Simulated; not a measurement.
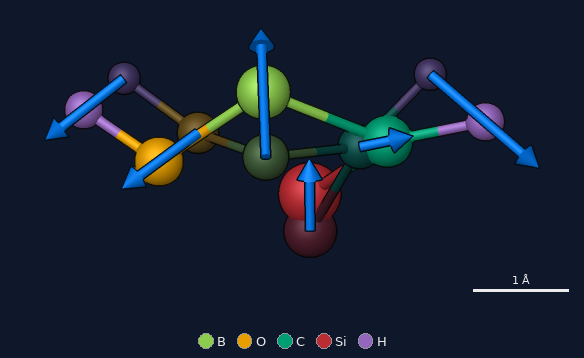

A relaxation of CH₂BOSi (multiplicity 2). The starting structure is drawn faded, the final one solid; blue arrows show the displacements, 2 times their true length. The two geometries are superimposed by the best rigid fit.

Style: ball-and-stick. Shown from a free direction.

It is one of the separated reactants of a reaction.

Method: UKS PBE-D4/def2-SVP.

The input:
```yaml
crystal:
  periodic: [false, false, false]
  atoms:
    - {symbol: B, position_ang: [0.918257, 0.636900, 0.263381]}
    - {symbol: O, position_ang: [0.436219, -0.222022, -0.694353]}
    - {symbol: C, position_ang: [-0.405533, 0.349244, 0.686107]}
    - {symbol: Si, position_ang: [-1.538689, 0.402766, -0.718191]}
    - {symbol: H, position_ang: [0.919461, -0.940520, -1.131545]}
    - {symbol: H, position_ang: [-0.438789, -0.064170, 1.693289]}
basis:
  gaussian: {orbitals: def2-SVP}
magnetization: {spin_polarized: true, initial_magnetization: 1}
hamiltonian: {xc: pbe, dispersion: d4}
relax: {f_tol: 0.03, max_steps: 250}
```

Run as
```bash
dft run in.yaml --threads 2 --pin off --events-out ev --progress --plain --max-ram 4352MiB
```

**What happened in the run?**

Over 9 accepted moves (11 points after the start) the energy falls by 111.3 kcal/mol. Largest force component: 6.7 eV/Å at the start, 0.024 eV/Å at the end. The line search rejected the trial steps at points 6, 8 of the run. The largest move after the best rigid fit is that of B1, 0.81 Å. Largest moves by element: B 0.81 Å, H 0.78 Å, O 0.52 Å, Si 0.40 Å, C 0.30 Å. Near-neighbour distances that change, for instance: O2–C3 1.715 → 2.412 Å, B1–Si4 2.656 → 2.317 Å, B1–O2 1.374 → 1.453 Å, B1–C3 1.419 → 1.493 Å. Bond angles that change, for instance: O2–B1–C3 75.7° → 109.9°, B1–C3–Si4 110.4° → 89.7°, B1–C3–H6 112.4° → 131.8°. Groups turn about B1–C3 by about 65°. The run took 26 s on 2 threads of Arm Neoverse V2 (shared host).
